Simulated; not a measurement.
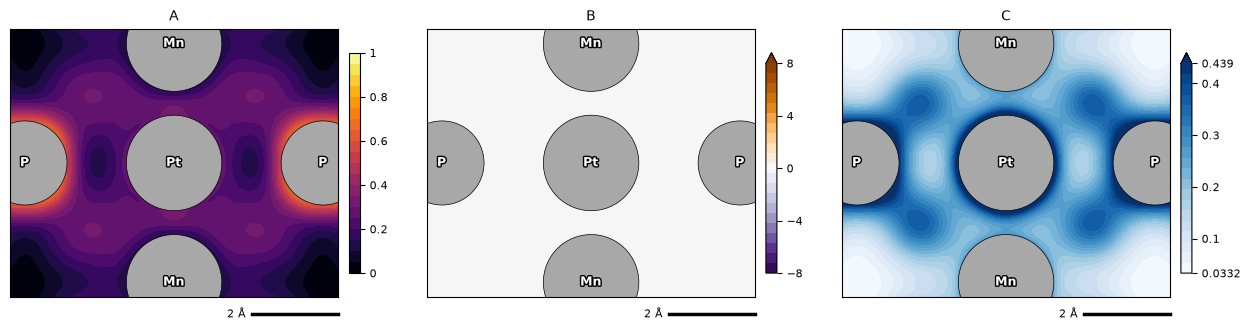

MnPPt$_{5}$: 3 fields on the (11̄0) plane of the conventional cell, with unlabelled colour scales. Grey discs cover the atomic cores.

Space group P4/mmm; spin-polarised.

All numbers below come from DFT PBE, scalar-relativistic, plane waves, PAW.

Q: Match the panels to the quantities (electron localisation function, spin density and valence pseudo-density).

A: Panel A: electron localisation function. Panel B: spin density (confined to the magnetic sites and close to zero elsewhere). Panel C: valence pseudo-density. From the grid: Mn–Pt (2.78 Å): the density is about 0.29 e/Å³ at the midpoint; the ELF is about 0.30 at the midpoint; no shared electron pair shows on this line.

The PBE cell relaxation behind this (7 atoms in its input) took 2.7 min of wall time on 2 threads of Intel Xeon 6975P-C (Granite Rapids), with a peak memory of 1.1 GiB. The host was shared, so the time is rough. The program was a development build.
